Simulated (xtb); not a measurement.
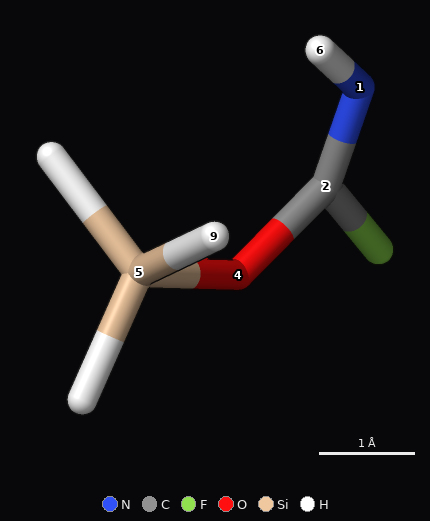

Fig. 1: The structure as given in the input (stick view, seen at a tilt; atoms are numbered from 1 in the order of the input).

## Geometry relaxation, with input and output: CH4FNOSi (part 1 of 3)

The run: geometry relaxation of CH4FNOSi. Method and program: GFN2-xTB (xtb 6.7.1 later snapshot).

**Input (struc.xyz)**
```
9

N      1.703850     0.929980     0.240180
C      1.409950    -0.162990    -0.042760
F      2.287070    -1.203520    -0.185020
O      0.131350    -0.795550    -0.141310
Si    -1.410990    -0.252540    -0.063860
H      1.010580     1.603660     0.369700
H     -1.584120     0.857910    -1.106140
H     -2.189500    -1.485550    -0.213360
H     -1.555300     0.522830     1.233300
```

**File xcontrol**
```
$opt
   engine=lbfgs
$end
```

Run as:
```bash
xtb struc.xyz -o tight --chrg 0 --input xcontrol --gfn 2 > run.log 2> xtb.err
```

**Output**
```
* xtb version 6.7.1
   ID    Z sym.   atoms
    1    7 N      1
    2    6 C      2
    3    9 F      3
    4    8 O      4
    5   14 Si     5
    6    1 H      6-9

           -------------------------------------------------
          |                Calculation Setup                |
           -------------------------------------------------

          program call               : xtb struc.xyz -o tight --chrg 0 --input xcontrol --gfn 2
          coordinate file            : struc.xyz
          omp threads                :                     1

           -------------------------------------------------
          |                 G F N 2 - x T B                 |
           -------------------------------------------------

      * Hamiltonian:
        H0-scaling (s, p, d)           1.850000    2.230000    2.230000
        zeta-weighting                 0.500000
      * Dispersion:
        s8                             2.700000
        a1                             0.520000
        a2                             5.000000
        s9                             5.000000
      * Repulsion:
        kExp                           1.500000    1.000000
        rExp                           1.000000
      * Coulomb:
        alpha                          2.000000
        third order                    shell-resolved
        anisotropic                    true
        a3                             3.000000
        a5                             4.000000
        cn-shift                       1.200000
        cn-exp                         4.000000
        max-rad                        5.000000

          ...................................................
          :                      SETUP                      :
          :.................................................:
          :  # basis functions                  30          :
          :  # atomic orbitals                  29          :
          :  # shells                           15          :
          :  # electrons                        30          :
          :  max. iterations                   250          :
          :  Hamiltonian                  GFN2-xTB          :
          :  restarted?                      false          :
          :  GBSA solvation                  false          :
          :  PC potential                    false          :
          :  electronic temp.          300.0000000     K    :
          :  accuracy                    1.0000000          :
          :  -> integral cutoff          0.2500000E+02      :
          :  -> integral neglect         0.1000000E-07      :
          :  -> SCF convergence          0.1000000E-05 Eh   :
          :  -> wf. convergence          0.1000000E-03 e    :
          :  Broyden damping             0.4000000          :
          :  net charge                          0          :
          :  unpaired electrons                  0          :
          ...................................................

 iter      E             dE          RMSdq      gap      omega  full diag
   1    -17.7420291 -0.177420E+02  0.818E+00    5.66       0.0  T
   2    -17.8140930 -0.720640E-01  0.420E+00    5.58       1.0  T
   3    -17.8177774 -0.368432E-02  0.249E+00    5.02       1.0  T
   4    -17.8179997 -0.222301E-03  0.122E+00    4.94       1.0  T
   5    -17.8176527  0.346915E-03  0.477E-01    5.06       1.0  T
   6    -17.8183238 -0.671035E-03  0.135E-01    5.10       1.0  T
   7    -17.8183345 -0.107001E-04  0.422E-02    5.11       1.0  T
   8    -17.8183399 -0.539518E-05  0.121E-02    5.11       2.8  T
   9    -17.8183400 -0.962242E-07  0.621E-03    5.11       5.4  T
  10    -17.8183400 -0.370159E-07  0.108E-03    5.11      31.0  T
  11    -17.8183400 -0.482598E-08  0.341E-04    5.11      97.8  T
  12    -17.8183400  0.195783E-09  0.276E-04    5.11     120.9  T

   *** convergence criteria satisfied after 12 iterations ***

         #    Occupation            Energy/Eh            Energy/eV
      -------------------------------------------------------------
         1        2.0000           -0.8432363             -22.9456
       ...           ...                  ...                  ...
         9        2.0000           -0.5158427             -14.0368
        10        2.0000           -0.5141058             -13.9895
        11        2.0000           -0.4957219             -13.4893
        12        2.0000           -0.4859226             -13.2226
        13        2.0000           -0.4568194             -12.4307
        14        2.0000           -0.4383938             -11.9293
        15        2.0000           -0.4325832             -11.7712 (HOMO)
        16                         -0.2446950              -6.6585 (LUMO)
        17                         -0.2002614              -5.4494
        18                         -0.1906071              -5.1867
        19                         -0.1830933              -4.9822
        20                         -0.0731646              -1.9909
       ...                                ...                  ...
        29                          0.8831462              24.0316
      -------------------------------------------------------------
                  HL-Gap            0.1878882 Eh            5.1127 eV
             Fermi-level           -0.3386391 Eh           -9.2148 eV

 SCC (total)                   0 d,  0 h,  0 min,  0.004 sec
 SCC setup                      ...        0 min,  0.000 sec (  1.652%)
 Dispersion                     ...        0 min,  0.000 sec (  0.738%)
 classical contributions        ...        0 min,  0.000 sec (  0.156%)
 integral evaluation            ...        0 min,  0.001 sec ( 13.197%)
 iterations                     ...        0 min,  0.002 sec ( 59.025%)
 molecular gradient             ...        0 min,  0.001 sec ( 23.581%)
 printout                       ...        0 min,  0.000 sec (  1.400%)

         :::::::::::::::::::::::::::::::::::::::::::::::::::::
         ::                     SUMMARY                     ::
         :::::::::::::::::::::::::::::::::::::::::::::::::::::
         :: total energy             -17.658799060310 Eh    ::
         :: gradient norm              0.212868959822 Eh/a0 ::
         :: HOMO-LUMO gap              5.112698216695 eV    ::
         ::.................................................::
         :: SCC energy               -17.818337019623 Eh    ::
         :: -> isotropic ES            0.056527909909 Eh    ::
         :: -> anisotropic ES          0.000698758800 Eh    ::
         :: -> anisotropic XC          0.001675182105 Eh    ::
         :: -> dispersion             -0.004918342808 Eh    ::
         :: repulsion energy           0.159537959313 Eh    ::
         :: add. restraining           0.000000000000 Eh    ::
         :: total charge              -0.000000000000 e     ::
         :::::::::::::::::::::::::::::::::::::::::::::::::::::

      -----------------------------------------------------------
     |                       L-ANC optimizer                     |
      -----------------------------------------------------------
          low memory version by Sebastian Ehlert

          ...................................................
          :                      SETUP                      :
          :.................................................:
          :   energy convergence        0.1000000E-05 Eh    :
          :   grad. convergence         0.8000000E-03 Eh/a0 :
          :   optimization log               true           :
          :   writing optlog all                1     steps :
          :   Hessian reset                    20     steps :
          :   maximium step len.        1.0000000     a0    :
          :   LBFGS images                     20           :
          ...................................................
 * calculating model hessian...
Using Lindh-Hessian (1995)
 Shifting diagonal of input Hessian by    1.0000000000000000E-002
 Lowest  eigenvalues of input Hessian
    0.000000    0.000000    0.000000    0.000000    0.000000    0.000000
    0.011776    0.020176    0.022437    0.025273    0.029713    0.039626
    0.051685    0.066403    0.089241    0.173252    0.233200    0.269434
 Highest eigenvalues
    0.622996    0.755118    1.285530    1.531381    2.050503    2.668187

........................................................................
.............................. CYCLE    1 ..............................
........................................................................

 iter      E             dE          RMSdq      gap      omega  full diag
   1    -17.8096492 -0.178096E+02  0.837E-01    4.93       0.0  T
   2    -17.8113771 -0.172788E-02  0.654E-01    4.90       1.0  T
   3    -17.8115825 -0.205373E-03  0.396E-01    4.95       1.0  T
   4    -17.8115637  0.188023E-04  0.996E-02    4.90       1.0  T
   5    -17.8116047 -0.410770E-04  0.276E-02    4.92       1.2  T
   6    -17.8116053 -0.526970E-06  0.961E-03    4.92       3.5  T
   7    -17.8116053 -0.511260E-07  0.516E-03    4.92       6.5  T
   8    -17.8116053 -0.303817E-08  0.153E-03    4.92      21.8  T
   9    -17.8116053 -0.174443E-08  0.501E-04    4.92      66.6  T
  10    -17.8116053 -0.105569E-09  0.138E-04    4.92     242.3  T
     SCC iter.                  ...        0 min,  0.002 sec
     gradient                   ...        0 min,  0.001 sec
 * total energy  :   -17.6752939 Eh     change       -0.1649488E-01 Eh
   gradient norm :     0.0758556 Eh/a0  converged?    E=F G=F D=F
   step length   :     0.2408377 a0

........................................................................
.............................. CYCLE    2 ..............................
........................................................................

 iter      E             dE          RMSdq      gap      omega  full diag
   1    -17.8167024 -0.178167E+02  0.669E-01    4.97       0.0  T
   2    -17.8179856 -0.128324E-02  0.577E-01    4.79       1.0  T
   3    -17.8183020 -0.316311E-03  0.359E-01    4.84       1.0  T
   4    -17.8182865  0.154105E-04  0.869E-02    4.81       1.0  T
   5    -17.8183086 -0.220485E-04  0.224E-02    4.83       1.5  T
   6    -17.8183089 -0.283393E-06  0.106E-02    4.83       3.2  T
   7    -17.8183089 -0.419417E-07  0.485E-03    4.83       6.9  T
   8    -17.8183089 -0.418708E-08  0.110E-03    4.83      30.4  T
   9    -17.8183089 -0.112727E-08  0.368E-04    4.83      90.6  T
  10    -17.8183089 -0.245812E-10  0.929E-05    4.83     358.8  T
     SCC iter.                  ...        0 min,  0.001 sec
     gradient                   ...        0 min,  0.001 sec
 * total energy  :   -17.6794617 Eh     change       -0.4167782E-02 Eh
   gradient norm :     0.0212727 Eh/a0  converged?    E=F G=F D=F
   step length   :     0.1954272 a0

........................................................................
.............................. CYCLE    3 ..............................
........................................................................

 iter      E             dE          RMSdq      gap      omega  full diag
   1    -17.8184402 -0.178184E+02  0.208E-01    4.86       0.0  T
   2    -17.8184603 -0.200982E-04  0.155E-01    4.84       1.0  T
   3    -17.8184560  0.428941E-05  0.716E-02    4.85       1.0  T
   4    -17.8184644 -0.835053E-05  0.165E-02    4.84       2.0  T
   5    -17.8184650 -0.625683E-06  0.579E-03    4.84       5.8  T
   6    -17.8184650 -0.190891E-07  0.275E-03    4.84      12.1  T
   7    -17.8184650 -0.368230E-08  0.786E-04    4.84      42.4  T
   8    -17.8184650 -0.253404E-09  0.437E-04    4.84      76.3  T
     SCC iter.                  ...        0 min,  0.001 sec
     gradient                   ...        0 min,  0.001 sec
 * total energy  :   -17.6798786 Eh     change       -0.4169110E-03 Eh
   gradient norm :     0.0130251 Eh/a0  converged?    E=F G=F D=F
   step length   :     0.0634416 a0

........................................................................
.............................. CYCLE    4 ..............................
........................................................................

 iter      E             dE          RMSdq      gap      omega  full diag
   1    -17.8186602 -0.178187E+02  0.191E-01    4.86       0.0  T
   2    -17.8186650 -0.471667E-05  0.123E-01    4.86       1.0  T
   3    -17.8186652 -0.266647E-06  0.204E-02    4.86       1.6  T
   4    -17.8186657 -0.430998E-06  0.968E-03    4.86       3.4  T
   5    -17.8186658 -0.176600E-06  0.434E-03    4.86       7.7  T
   6    -17.8186658 -0.700476E-08  0.135E-03    4.86      24.7  T
   7    -17.8186659 -0.488314E-08  0.442E-04    4.86      75.5  T
   8    -17.8186659 -0.104954E-09  0.117E-04    4.86     285.9  T
     SCC iter.                  ...        0 min,  0.001 sec
     gradient                   ...        0 min,  0.001 sec
 * total energy  :   -17.6800704 Eh     change       -0.1918075E-03 Eh
   gradient norm :     0.0061615 Eh/a0  converged?    E=F G=F D=F
   step length   :     0.0575987 a0

........................................................................
.............................. CYCLE    5 ..............................
........................................................................

 iter      E             dE          RMSdq      gap      omega  full diag
   1    -17.8182822 -0.178183E+02  0.456E-02    4.87       0.0  T
   2    -17.8182846 -0.249425E-05  0.296E-02    4.88       1.1  T
   3    -17.8182853 -0.613013E-06  0.173E-02    4.87       1.9  T
   4    -17.8182855 -0.230977E-06  0.420E-03    4.88       7.9  T
   5    -17.8182855 -0.148209E-07  0.195E-03    4.88      17.1  T
   6    -17.8182855 -0.442459E-09  0.433E-04    4.88      77.0  T
   7    -17.8182855 -0.180631E-09  0.114E-04    4.88     291.7  T
     SCC iter.                  ...        0 min,  0.001 sec
     gradient                   ...        0 min,  0.001 sec
 * total energy  :   -17.6801069 Eh     change       -0.3643413E-04 Eh
   gradient norm :     0.0031760 Eh/a0  converged?    E=F G=F D=F
   step length   :     0.0160014 a0

........................................................................
.............................. CYCLE    6 ..............................
........................................................................

 iter      E             dE          RMSdq      gap      omega  full diag
   1    -17.8179747 -0.178180E+02  0.350E-02    4.88       0.0  T
   2    -17.8179759 -0.117184E-05  0.236E-02    4.88       1.4  T
   3    -17.8179761 -0.260858E-06  0.140E-02    4.88       2.4  T
   4    -17.8179763 -0.162517E-06  0.413E-03    4.88       8.1  T
   5    -17.8179763 -0.120275E-07  0.137E-03    4.88      24.3  T
   6    -17.8179763 -0.148454E-09  0.381E-04    4.88      87.4  T
   7    -17.8179763 -0.166086E-09  0.795E-05    4.88     419.4  T
     SCC iter.                  ...        0 min,  0.001 sec
     gradient                   ...        0 min,  0.001 sec
 * total energy  :   -17.6801223 Eh     change       -0.1544775E-04 Eh
   gradient norm :     0.0008928 Eh/a0  converged?    E=F G=F D=F
   step length   :     0.0156487 a0

........................................................................
.............................. CYCLE    7 ..............................
........................................................................

 iter      E             dE          RMSdq      gap      omega  full diag
   1    -17.8177999 -0.178178E+02  0.231E-02    4.88       0.0  T
   2    -17.8178000 -0.781573E-07  0.148E-02    4.88       2.3  T
   3    -17.8177999  0.792709E-07  0.547E-03    4.88       6.1  T
   4    -17.8178000 -0.108575E-06  0.119E-03    4.88      28.1  T
   5    -17.8178000 -0.845269E-09  0.456E-04    4.88      73.1  T
   6    -17.8178000 -0.124775E-09  0.120E-04    4.88     276.9  T
     SCC iter.                  ...        0 min,  0.001 sec
     gradient                   ...        0 min,  0.001 sec
 * total energy  :   -17.6801257 Eh     change       -0.3406756E-05 Eh
   gradient norm :     0.0007702 Eh/a0  converged?    E=F G=T D=F
   step length   :     0.0151845 a0

........................................................................
.............................. CYCLE    8 ..............................
........................................................................

 iter      E             dE          RMSdq      gap      omega  full diag
   1    -17.8178085 -0.178178E+02  0.115E-02    4.88       0.0  T
   2    -17.8178085 -0.187285E-07  0.734E-03    4.88       4.5  T
   3    -17.8178085  0.163610E-07  0.254E-03    4.88      13.1  T
   4    -17.8178085 -0.246821E-07  0.812E-04    4.88      41.1  T
   5    -17.8178085 -0.207990E-09  0.120E-04    4.88     278.4  T
     SCC iter.                  ...        0 min,  0.001 sec
     gradient                   ...        0 min,  0.001 sec
 * total energy  :   -17.6801278 Eh     change       -0.2024286E-05 Eh
   gradient norm :     0.0004841 Eh/a0  converged?    E=F G=T D=F
   step length   :     0.0109488 a0
```

Timing: the xtb run behind this (9 atoms in its input) took 0.05 s of wall time on one thread of Arm Neoverse V2. The host was shared with other jobs, which can slow a run.
